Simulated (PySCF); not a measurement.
# Excited-state calculation, with input and output: C3H12Si2

System: C3H12Si2, SMILES CC(C)[SiH2][SiH3].
Method: TDDFT PBE0/def2-SVPD, vertical, gas phase, core orbitals frozen in the response (PySCF 2.14.0).

The geometry comes from this level: GFN2-xTB.

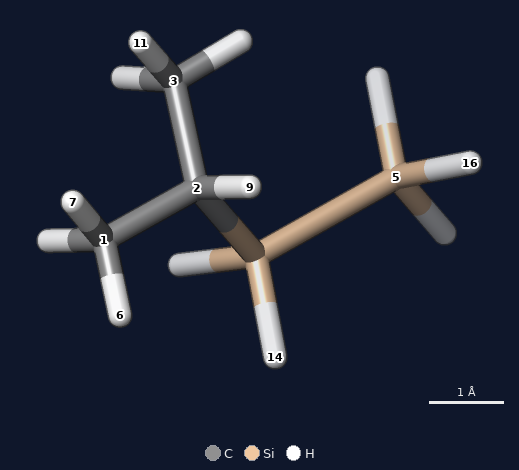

Figure 1. The structure as given in the input (stick view, seen at a tilt; atoms are numbered from 1 in the order of the input). Bond lengths as drawn: C–C 1.53 Å, C–H 1.09 to 1.10 Å, C–Si 1.92 Å, H–Si 1.46 to 1.47 Å and Si–Si 2.31 Å.

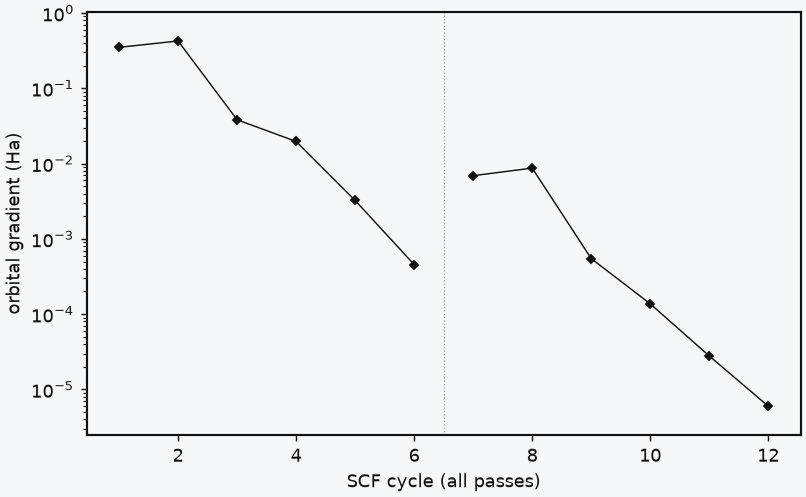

Figure 2. Convergence of the self-consistent field: orbital gradient against the SCF cycle. The dotted line marks the change from a coarse to the final integration grid. The first 6 cycles use a coarse grid, the final grid takes over at cycle 7, and the field converges after 12 cycles in all.

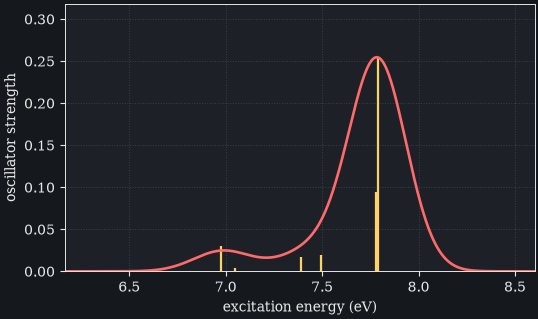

Figure 3. Computed excitations as sticks (degenerate states added up, dark ones marked on the axis), with a Gaussian envelope of 0.35 eV full width at half maximum, scaled to the tallest. Of the 6 states the lowest lies at 6.98 eV (f = 0.030); the strongest line is at 7.79 eV, or 159 nm (f = 0.255).

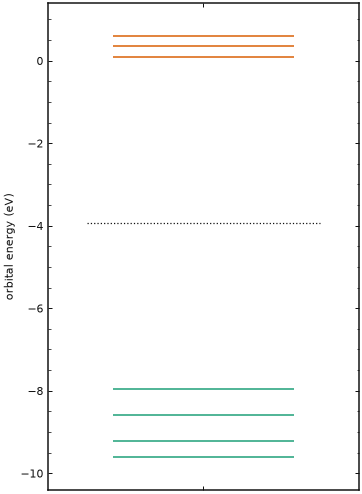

Figure 4. Orbital energies near the frontier; the dotted line parts filled from empty levels, and levels within 0.02 eV of each other stand side by side. Highest filled −7.95 eV, lowest empty 0.09 eV, 8.04 eV apart.

The input and output of the run follow.

Input
```
{"job": {"kind": "uv", "xc": "PBE0", "basis": "def2-SVPD", "nstates": 6, "ntriplets": 2}, "charge": 0, "multiplicity": 1}
C     -1.986159    -0.954306    -0.391991
C     -0.760445    -0.275607     0.211332
C     -0.994284     1.228180     0.323790
Si     0.820662    -0.658574    -0.800767
Si     2.680496     0.379128     0.091809
H     -1.840653    -2.030566    -0.455520
H     -2.873005    -0.764597     0.212858
H     -2.174421    -0.577178    -1.395291
H     -0.629631    -0.669698     1.226353
H     -0.156310     1.717785     0.817187
H     -1.895537     1.438300     0.899835
H     -1.116782     1.671548    -0.663199
H      0.551722    -0.250436    -2.189794
H      0.946585    -2.124830    -0.843074
H      2.614174     1.843667     0.046339
H      2.909105     0.033141     1.498777
H      3.897482     0.006073    -0.632158
```

The first line tells a small driver script what to run in PySCF; the rest is the geometry in Å.

Command:
```bash
OMP_NUM_THREADS=1 python <driver script> task.json out
```

The program's output
```
coarse grid: 13952 points
cycle   1  E = -699.7362928425  dE = -9.376e-03  |g| = 3.496e-01  |ddm| = 4.908e+00
cycle   2  E = -699.7211789484  dE =  1.511e-02  |g| = 4.246e-01  |ddm| = 1.103e+00
cycle   3  E = -699.7708468790  dE = -4.967e-02  |g| = 3.815e-02  |ddm| = 6.011e-01
cycle   4  E = -699.7711528128  dE = -3.059e-04  |g| = 1.968e-02  |ddm| = 8.733e-02
cycle   5  E = -699.7712482527  dE = -9.544e-05  |g| = 3.239e-03  |ddm| = 3.036e-02
cycle   6  E = -699.7712509872  dE = -2.734e-06  |g| = 4.558e-04  |ddm| = 7.991e-03
final grid: 121944 points
cycle   7  E = -699.8599040206  dE = -2.721e-05  |g| = 6.899e-03  |ddm| = 9.384e-02
cycle   8  E = -699.8598962893  dE =  7.731e-06  |g| = 8.709e-03  |ddm| = 2.145e-02
cycle   9  E = -699.8599167924  dE = -2.050e-05  |g| = 5.483e-04  |ddm| = 1.150e-02
cycle  10  E = -699.8599168692  dE = -7.675e-08  |g| = 1.373e-04  |ddm| = 9.668e-04
cycle  11  E = -699.8599168736  dE = -4.437e-09  |g| = 2.786e-05  |ddm| = 2.720e-04
cycle  12  E = -699.8599168738  dE = -2.398e-10  |g| = 6.009e-06  |ddm| = 8.209e-05
converged SCF energy = -699.8599168738

Static polarisability (au): isotropic 96.045, principal 81.233 92.073 114.827

Singlet excitations
state   eV       nm        f      main configurations
  1   6.9776    177.7   0.02999   H->L 0.96
  2   7.0463    176.0   0.00430   H->L+1 0.98
  3   7.3911    167.7   0.01686   H-1->L 0.83, H->L+3 0.11
  4   7.4966    165.4   0.01963   H->L+2 0.94
  5   7.7768    159.4   0.09440   H-1->L+1 0.62, H->L+3 0.20
  6   7.7896    159.2   0.25464   H->L+3 0.56, H-1->L+1 0.19, H-1->L 0.09

Triplet excitations (Tamm-Dancoff, eV): 6.1436 6.3589
```

Results in brief

- outcome: converged
- total energy: −699.859917 hartree
- HOMO: −7.95 eV
- LUMO: 0.09 eV
- dipole moment: 0.82 D
- mean polarisability: 96.04 a.u.
- lowest singlet excitation: 6.98 eV
- hardware: 1 CPU thread, shared host
- wall time: 25 s
- peak memory: 0.85 GiB

Hardware: one thread of Arm Neoverse V1. The machine was shared with other jobs.
